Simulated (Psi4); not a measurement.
**One shape, several levels: triplet NaF**

Aim: a comparison of 5 runs (U-wB97M-V/cc-pVTZ, UB2PLYP/cc-pVTZ, UBHLYP/cc-pVTZ, UCAM-B3LYP/cc-pVTZ, UM06-2X/cc-pVTZ) of triplet NaF. 

The results are computed with Psi4 1.11.

1 further run of the same task is left out (it didn't finish).

## Step 1: The molecule

NaF has 2 atoms, charge 0, and is taken as a triplet. As SMILES of the parent species, `[F][Na]`. Geometry: relaxed at PBE0-D4/def2-TZVP. That shape belongs to the parent species and isn't relaxed for this state.

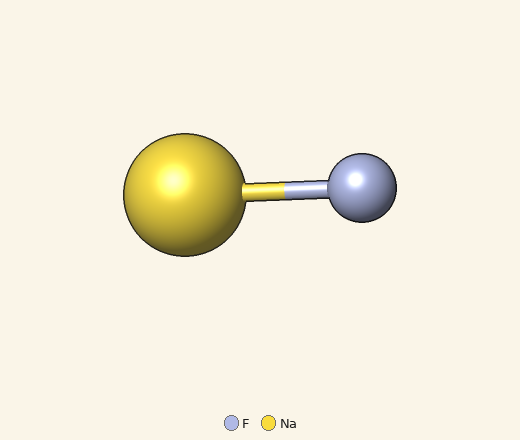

Viewed from a chosen angle; fluorine light blue, sodium yellow.

## Step 2: A single-point energy at U-wB97M-V/cc-pVTZ (run 1)

File input.json:

```json
{
  "schema_name": "qcschema_input",
  "schema_version": 1,
  "molecule": {
    "schema_name": "qcschema_molecule",
    "schema_version": 2,
    "symbols": ["F", "Na"],
    "geometry": [-1.51952878, 0.45372324, -0.79822032, 1.5752757, -0.56748476, 0.80596819],
    "molecular_charge": 0,
    "molecular_multiplicity": 3,
    "fix_symmetry": "c1"
  },
  "driver": "energy",
  "model": {
    "method": "wb97m-v",
    "basis": "cc-pVTZ"
  },
  "keywords": {
    "reference": "uks",
    "puream": true,
    "e_convergence": 1e-09,
    "d_convergence": 1e-08,
    "scf_type": "pk",
    "dft_radial_points": 99,
    "dft_spherical_points": 590,
    "maxiter": 200
  }
}
```

Command:

```
$ psi4 --qcschema input.json -n 1 --memory 1600MB
```

stdout:

```text
[...]
  Running in c1 symmetry.
[...]
  Nuclear repulsion =   27.254943567093321
[...]
  Multiplicity = 3
[...]
  Nalpha       = 11
  Nbeta        = 9
[...]
    Number of basis functions: 64
[...]
   @UKS iter   1:  -261.97256772682107   -4.01040e-01   1.90680e-03 DIIS/ADIIS
[...]
   @UKS iter  10:  -261.97838338061553   -8.69704e-12   5.09906e-09 DIIS
[...]
   @S^2 Observed:                2.001674036E+00
[...]
    Orbital Energies [Eh]
    ---------------------
    Alpha Occupied:
       1A    -38.721183     2A    -25.075663     3A     -2.368511
       4A     -1.444652     5A     -1.270164     6A     -1.269628
       7A     -1.268765     8A     -0.738898     9A     -0.670057
      10A     -0.662970    11A     -0.161791
    Alpha Virtual:
      12A      0.008125    13A      0.009377    14A      0.010883
      15A      0.072043    16A      0.072659    17A      0.073917
      18A      0.089834    19A      0.137593    20A      0.137607
      21A      0.143021    22A      0.148704    23A      0.157704
      24A      0.246628    25A      0.249898    26A      0.283776
[...]
  @UKS Final Energy:  -261.97838338061553
   => Energetics <=
    Nuclear Repulsion Energy =             27.2549435670933207
    One-Electron Energy =                -420.6469157863334658
    Two-Electron Energy =                 149.8531875304190635
    DFT Exchange-Correlation Energy =     -18.5262757963148488
    Empirical Dispersion Energy =           0.0000000000000000
    VV10 Nonlocal Energy =                  0.0866771045203766
    Total Energy =                       -261.9783833806155258
[...]
 Multipole Moments:
 ------------------------------------------------------------------------------------
     Multipole            Electronic (a.u.)      Nuclear  (a.u.)        Total (a.u.)
 ------------------------------------------------------------------------------------
 L = 1.  Multiply by 2.5417464519 to convert [e a0] to [Debye]
 Dipole X            :          0.0000000            0.0000000            0.0000000
 Dipole Y            :         -0.0000000           -0.0000000           -0.0000000
 Dipole Z            :         -0.8266131            0.1794646           -0.6471486
 Magnitude           :                                                    0.6471486
[...]
```

The result, in JSON:

```text
{
 "driver": "energy",
 "model": {
  "method": "wb97m-v",
  "basis": "cc-pVTZ"
 },
 "success": true,
 "return_result": -261.9783833806155,
 "properties": {
  "calcinfo_nbasis": 64,
  "calcinfo_nmo": 64,
  "calcinfo_nalpha": 11,
  "calcinfo_nbeta": 9,
  "calcinfo_natom": 2,
  "nuclear_repulsion_energy": 27.25494356709332,
  "return_energy": -261.9783833806155,
  "scf_one_electron_energy": -420.64691578633347,
  "scf_two_electron_energy": 149.85318753041906,
  "scf_vv10_energy": 0.08667710452037665,
  "scf_xc_energy": -18.52627579631485,
  "scf_dipole_moment": [5.696512627801666e-15, -2.5386451857053413e-14, -0.6471485623190403],
  "scf_total_energy": -261.9783833806155,
  "scf_iterations": 10
 }
}
```

It took 29 s on 1 thread of Intel Xeon Platinum 8375C at 2.90GHz (Ice Lake), shared host; peak memory 1.2 GiB.

## Step 3: A single-point energy at UB2PLYP/cc-pVTZ (density fitting for correlation) (run 2)

File calc.py:

```python
import psi4

psi4.set_memory('1600 MB')
psi4.set_num_threads(1)
psi4.set_output_file('fna.out', False)

mol = psi4.geometry("""
0 3
F
Na 1 1.922167
symmetry c1
no_reorient
no_com
""")

options = {'basis': 'cc-pVTZ', 'reference': 'uks', 'puream': True, 'e_convergence': 1e-09, 'd_convergence': 1e-08, 'scf_type': 'pk', 'dft_radial_points': 99, 'dft_spherical_points': 590, 'num_frozen_docc': 2, 'maxiter': 200}
psi4.set_options(options)

e_tot, wfn = psi4.energy("b2plyp", return_wfn=True)
print('E =', round(e_tot, 9))
for k, v in sorted(psi4.core.scalar_variables().items()):
    print(f'{k:45s} {v:18.10f}')
```

Command:

```
$ python calc.py
```

fna.out:

```text
[...]
  Running in c1 symmetry.
[...]
  Nuclear repulsion =   27.254938752111549
[...]
  Multiplicity = 3
[...]
  Nalpha       = 11
  Nbeta        = 9
[...]
    Number of basis functions: 64
[...]
   @UKS iter   1:  -261.78492224353971   -4.14562e-01   2.14756e-03 DIIS/ADIIS
[...]
   @UKS iter  10:  -261.79020645143885   -6.93490e-12   2.15500e-09 DIIS
[...]
   @S^2 Observed:                2.002233181E+00
[...]
    Orbital Energies [Eh]
    ---------------------
    Alpha Occupied:
       1A    -39.321070     2A    -25.540820     3A     -2.465783
       4A     -1.502175     5A     -1.308746     6A     -1.308444
       7A     -1.308280     8A     -0.757156     9A     -0.667259
      10A     -0.659242    11A     -0.135795
    Alpha Virtual:
      12A     -0.002906    13A     -0.000824    14A      0.004799
      15A      0.057591    16A      0.059480    17A      0.063833
      18A      0.085385    19A      0.126700    20A      0.126764
      21A      0.133459    22A      0.138063    23A      0.149966
      24A      0.254711    25A      0.257542    26A      0.298147
[...]
  @UKS Final Energy:  -261.79020645143885
   => Energetics <=
    Nuclear Repulsion Energy =             27.2549387521115491
    One-Electron Energy =                -420.7854516386808541
    Two-Electron Energy =                 143.5990779227190615
    DFT Exchange-Correlation Energy =     -11.8587714875886334
    Empirical Dispersion Energy =           0.0000000000000000
    VV10 Nonlocal Energy =                  0.0000000000000000
    Total Energy =                       -261.7902064514388485
[...]
 Multipole Moments:
 ------------------------------------------------------------------------------------
     Multipole            Electronic (a.u.)      Nuclear  (a.u.)        Total (a.u.)
 ------------------------------------------------------------------------------------
 L = 1.  Multiply by 2.5417464519 to convert [e a0] to [Debye]
 Dipole X            :         -0.0000000            0.0000000           -0.0000000
 Dipole Y            :         -0.0000000            0.0000000           -0.0000000
 Dipole Z            :         -0.9998917            0.1794646           -0.8204271
 Magnitude           :                                                    0.8204271
[...]
```

On the terminal:

```text
E = -261.856749468
B2PLYP DOUBLE-HYBRID CORRECTION ENERGY             -0.0665430168
B2PLYP TOTAL ENERGY                              -261.8567494682
CURRENT ENERGY                                   -261.8567494682
CURRENT REFERENCE ENERGY                         -261.7902064514
DD SOLVATION ENERGY                                 0.0000000000
DFT FUNCTIONAL TOTAL ENERGY                      -261.7902064514
DFT TOTAL ENERGY                                 -261.8567494682
DFT VV10 ENERGY                                     0.0000000000
DFT XC ENERGY                                     -11.8587714876
DOUBLE-HYBRID CORRECTION ENERGY                    -0.0665430168
GRID ELECTRONS ALPHA                               10.9999991310
GRID ELECTRONS BETA                                 8.9999996922
GRID ELECTRONS TOTAL                               19.9999988232
NUCLEAR REPULSION ENERGY                           27.2549387521
ONE-ELECTRON ENERGY                              -420.7854516387
PCM POLARIZATION ENERGY                             0.0000000000
PE ENERGY                                           0.0000000000
SCF ITERATION ENERGY                             -261.7902064514
SCF ITERATIONS                                     10.0000000000
SCF TOTAL ENERGY                                 -261.7902064514
TWO-ELECTRON ENERGY                               143.5990779227
XC GRID RADIAL POINTS                              99.0000000000
XC GRID SPHERICAL POINTS                          590.0000000000
XC GRID TOTAL POINTS                           113489.0000000000
```

It took 9.9 s on 1 thread of Intel Xeon Platinum 8375C at 2.90GHz (Ice Lake), shared host; peak memory 0.92 GiB.

Runs 3 to 4 aren't shown in full; the table further down has their settings and results.

## Step 4: The energy at UM06-2X/cc-pVTZ (run 5)

File run.py:

```python
import psi4

psi4.set_memory('1600 MB')
psi4.set_num_threads(1)
psi4.core.set_output_file('psi4.out', False)

molecule = psi4.geometry("""
0 3
F     -0.804100     0.240100    -0.422400
Na     0.833600    -0.300300     0.426500
units angstrom
symmetry c1
no_reorient
no_com
""")

options = {'reference': 'uks', 'puream': True, 'e_convergence': 1e-09, 'd_convergence': 1e-08, 'scf_type': 'pk', 'dft_radial_points': 99, 'dft_spherical_points': 590, 'maxiter': 200}
psi4.set_options(options)

result, w = psi4.energy("m06-2x/cc-pVTZ", molecule=molecule, return_wfn=True)
psi4.oeprop(w, "WIBERG_LOWDIN_INDICES", "LOWDIN_CHARGES", "DIPOLE", title="M06-2X")
print('E =', round(result, 9))
```

Command:

```
$ python run.py
```

psi4.out:

```text
[...]
  Running in c1 symmetry.
[...]
  Nuclear repulsion =   27.254943605581591
[...]
  Multiplicity = 3
[...]
  Nalpha       = 11
  Nbeta        = 9
[...]
    Number of basis functions: 64
[...]
   @UKS iter   1:  -261.95660394510924   -3.76749e-01   1.93097e-03 ADIIS/DIIS
[...]
   @UKS iter  35:  -261.96175715940569    5.68434e-14   6.05440e-09 DIIS
[...]
   @S^2 Observed:                2.001864224E+00
[...]
    Orbital Energies [Eh]
    ---------------------
    Alpha Occupied:
       1A    -39.161459     2A    -25.414360     3A     -2.417175
       4A     -1.465391     5A     -1.293428     6A     -1.293053
       7A     -1.292967     8A     -0.735646     9A     -0.665083
      10A     -0.657199    11A     -0.139547
    Alpha Virtual:
      12A     -0.003040    13A     -0.001411    14A      0.002390
      15A      0.043124    16A      0.044762    17A      0.059583
      18A      0.083613    19A      0.126802    20A      0.126824
      21A      0.138464    22A      0.142181    23A      0.160342
      24A      0.243469    25A      0.246409    26A      0.277031
[...]
  @UKS Final Energy:  -261.96175715940569
   => Energetics <=
    Nuclear Repulsion Energy =             27.2549436055815910
    One-Electron Energy =                -420.7601123429880090
    Two-Electron Energy =                 143.3251282928827095
    DFT Exchange-Correlation Energy =     -11.7817167148820303
    Empirical Dispersion Energy =           0.0000000000000000
    VV10 Nonlocal Energy =                  0.0000000000000000
    Total Energy =                       -261.9617571594056926
[...]
 Multipole Moments:
 ------------------------------------------------------------------------------------
     Multipole            Electronic (a.u.)      Nuclear  (a.u.)        Total (a.u.)
 ------------------------------------------------------------------------------------
 L = 1.  Multiply by 2.5417464519 to convert [e a0] to [Debye]
 Dipole X            :         -4.2210288            3.6522737           -0.5687551
 Dipole Y            :          2.3464981           -2.1588231            0.1876749
 Dipole Z            :         -1.9764808            1.6816673           -0.2948136
 Magnitude           :                                                    0.6675472
[...]
```

Standard output:

```text
E = -261.961757159
```

Run time: 35 s. Hardware: 1 thread of Intel Xeon Platinum 8375C at 2.90GHz (Ice Lake), shared host; peak memory 1.2 GiB.

## Step 5: All runs side by side

```csv
run,level,frozen core orbitals,fitting correlation,energy (Eh),dipole moment (D),HOMO energy (eV),⟨S²⟩,wall time
1,U-wB97M-V/cc-pVTZ,0,–,-261.978383,1.64,-4.40,2.002,29 s
2,UB2PLYP/cc-pVTZ (density fitting for correlation),2,density fitting,-261.856749,–,-3.70,2.002,9.9 s
3,UBHLYP/cc-pVTZ,0,–,-261.990537,1.97,-3.68,2.002,13 s
4,UCAM-B3LYP/cc-pVTZ,0,–,-261.991642,1.94,-4.09,2.002,17 s
5,UM06-2X/cc-pVTZ,0,–,-261.961757,1.70,-3.80,2.002,35 s
```

## Step 6: Results

```
                                 quantity          value
                      run 5: total energy  -261.96176 Eh
                     run 5: dipole moment         1.70 D
run 5: HOMO energy (highest over α and β)       -3.80 eV
                              run 5: ⟨S²⟩          2.002
```

Over runs 1, 3, 4, 5 the dipole moment (its size) runs from 1.64 D (U-wB97M-V/cc-pVTZ) to 1.97 D (UBHLYP/cc-pVTZ). Totals of different functionals can't be ranked against each other. All runs together took 1.7 min, the longest 35 s.
